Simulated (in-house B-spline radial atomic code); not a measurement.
# V¹²⁺: symmetry-violating constants of one valence electron

How strongly does V¹²⁺ (core [He] 2s2 2p6) respond to a weak charge, an electron EDM and a larger nucleus? Each constant is a sum over states, at Dirac-Hartree-Fock, with RPA, and on Brueckner orbitals.

Method: Dirac-Hartree-Fock, RPA and Brueckner orbitals, sums over states, B-spline basis. Code: an in-house B-spline radial atomic code, version 1.

## Step 1: What is computed

| Property | Result |
| --- | --- |
| element | vanadium (Z = 23) |
| charge | +12 |
| closed core | [He] 2s2 2p6 |
| nucleus | mass number 51, rms radius 3.600 fm |

## Step 2: The run and its levels

Settings of the run, as the program recorded them:

```ini
basis_form = 2
Z = 23
core_configuration = [He] 2s2 2p6
rms_radius = 3.6002
mass_number = 51
speed_of_light = 137.035999084
box_radius = 5.385
lmax = 6
intervals = 60
virtual_cutoff = 1058.0
```

The run is started by

```console
> python run_mb.py task.json out
```

The settings stand in task.json.

Main fields of the result record, rounded:

```text
{
  "status": "converged",
  "levels_used [hartree]": {
    "3s1/2": [-12.33782, -12.36172],
    "4s1/2": [-6.424759, -6.432182],
    "5s1/2": [-3.940482, -3.943826],
    "3p1/2": [-11.30694, -11.33373],
    "4p1/2": [-6.022179, -6.030838],
    "5p1/2": [-3.74279, -3.746794],
    "3p3/2": [-11.25562, -11.282],
    "4p3/2": [-6.002367, -6.010932],
    "5p3/2": [-3.733016, -3.736984],
    "3d3/2": [-9.847916, -9.876752],
    "4d3/2": [-5.489751, -5.498309],
    "5d3/2": [-3.485615, -3.489502],
    "3d5/2": [-9.841671, -9.870248],
    "4d5/2": [-5.486829, -5.495299],
    "5d5/2": [-3.484054, -3.4879]
  },
  "lowest_core_excitation [hartree]": 19.2029
}
```

Run time: 12 s. Hardware: 1 thread of Intel Xeon Platinum 8375C at 2.90GHz (Ice Lake), shared host; peak memory 0.19 GiB.

Valence levels (eV):

| state | DHF | Brueckner | shift |
| --- | --- | --- | --- |
| 3s1/2 | -335.729 | -336.379 | -0.650 |
| 4s1/2 | -174.827 | -175.029 | -0.202 |
| 5s1/2 | -107.226 | -107.317 | -0.0910 |
| 3p1/2 | -307.678 | -308.407 | -0.729 |
| 4p1/2 | -163.872 | -164.107 | -0.236 |
| 5p1/2 | -101.847 | -101.955 | -0.109 |
| 3p3/2 | -306.281 | -306.999 | -0.718 |
| 4p3/2 | -163.333 | -163.566 | -0.233 |
| 5p3/2 | -101.581 | -101.689 | -0.108 |

## Step 3: Parity-violating amplitudes

The record's fields for this part:

```text
{
  "pnc": [
    ["4s1/2", "3s1/2", 0.00027814, 0.00028653, 0.0002881],
    ["3d3/2", "3s1/2", 0.0013709, 0.0014456, 0.0014593],
    ["4p1/2", "3p1/2", 0.00028997, 0.00030493, 0.00030861],
    ["3p3/2", "3p1/2", 0.0015785, 0.001652, 0.0016679],
    ["5s1/2", "3s1/2", 0.00012028, 0.00012195, 0.00012247]
  ]
}
```

Size of E1 per unit weak charge (10⁻¹¹ e bohr):

| pair of states | DHF | RPA | Brueckner + RPA |
| --- | --- | --- | --- |
| 4s1/2 – 3s1/2 | 0.0002781 | 0.0002865 | 0.0002881 |
| 3d3/2 – 3s1/2 | 0.001371 | 0.001446 | 0.001459 |
| 4p1/2 – 3p1/2 | 0.0002900 | 0.0003049 | 0.0003086 |
| 3p3/2 – 3p1/2 | 0.001579 | 0.001652 | 0.001668 |
| 5s1/2 – 3s1/2 | 0.0001203 | 0.0001219 | 0.0001225 |

## Step 4: Electron EDM and scalar-pseudoscalar coupling

From the result record:

```text
{
  "edm": [
    ["3s1/2", 3.0422, 3.2203, 3.2539, -0.021154, -0.022344, -0.022576],
    ["4s1/2", 6.0068, 6.4163, 6.4688, -0.041778, -0.044513, -0.044874],
    ["3p1/2", -3.3605, -3.5542, -3.5888, 0.023362, 0.024656, 0.024893],
    ["4p1/2", -6.4352, -6.8723, -6.926, 0.044755, 0.047674, 0.048042]
  ]
}
```

Enhancement factor of the electron EDM:

| state | DHF | RPA | Brueckner + RPA |
| --- | --- | --- | --- |
| 3s1/2 | 3.042 | 3.220 | 3.254 |
| 4s1/2 | 6.007 | 6.416 | 6.469 |
| 3p1/2 | -3.361 | -3.554 | -3.589 |
| 4p1/2 | -6.435 | -6.872 | -6.926 |

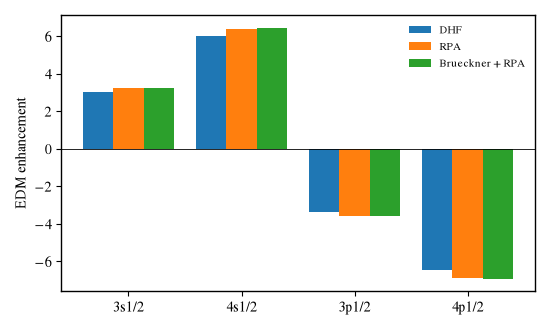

EDM enhancement by state at the three levels.

## Step 5: Response to the nuclear radius

In the record:

```text
{
  "field_shift [state, GHz/fm^2 (three levels)]": [
    ["3s1/2", 8.8589, 8.6852, 8.7635],
    ["4s1/2", 3.3419, 3.2623, 3.282],
    ["3p1/2", 0.039819, -0.70652, -0.7126],
    ["4p1/2", 0.015963, -0.26454, -0.26581],
    ["3p3/2", 2.7309e-06, -0.72844, -0.73472],
    ["4p3/2", 1.1064e-06, -0.27455, -0.2759],
    ["3d3/2", 5.7506e-08, -0.34536, -0.34839],
    ["4d3/2", 3.2395e-08, -0.13763, -0.13798],
    ["3d5/2", 5.709e-08, -0.34231, -0.34528],
    ["4d5/2", 3.2143e-08, -0.13654, -0.13689]
  ]
}
```

Field-shift constants (GHz/fm²):

| state | DHF | RPA | Brueckner + RPA |
| --- | --- | --- | --- |
| 3s1/2 | 8.859 | 8.685 | 8.764 |
| 4s1/2 | 3.342 | 3.262 | 3.282 |
| 3p1/2 | 0.03982 | -0.7065 | -0.7126 |
| 4p1/2 | 0.01596 | -0.2645 | -0.2658 |
| 3p3/2 | 2.731e-06 | -0.7284 | -0.7347 |
| 4p3/2 | 1.106e-06 | -0.2746 | -0.2759 |
| 3d3/2 | 5.751e-08 | -0.3454 | -0.3484 |
| 4d3/2 | 3.239e-08 | -0.1376 | -0.1380 |

## Step 6: Results

| quantity | value |
| --- | --- |
| E1 (4s1/2 – 3s1/2) per unit weak charge | 0.0002881 × 10⁻¹¹ e bohr |
| EDM enhancement, 3s1/2 | 3.254 |
| atomic EDM per C_SP and nucleon, 3s1/2 | -0.02258 × 10⁻²⁰ e cm |
| field shift, 3s1/2 | 8.764 GHz/fm² |

In words: The 4s1/2 – 3s1/2 amplitude changes by +3.0 % from DHF to RPA and by +0.55 % more on Brueckner orbitals. The EDM enhancement of 3s1/2 is 3.25, so in that state the EDM exceeds the electron's own. These effects come from s and p1/2 electrons at the nucleus and grow steeply with Z. 3p3/2 has no density at the nucleus, so its DHF field shift is near zero; the RPA value, -0.728 GHz/fm², comes from the core's response and has the opposite sign to that of the s states. Breit, QED, the neutron skin and higher orders are left out.
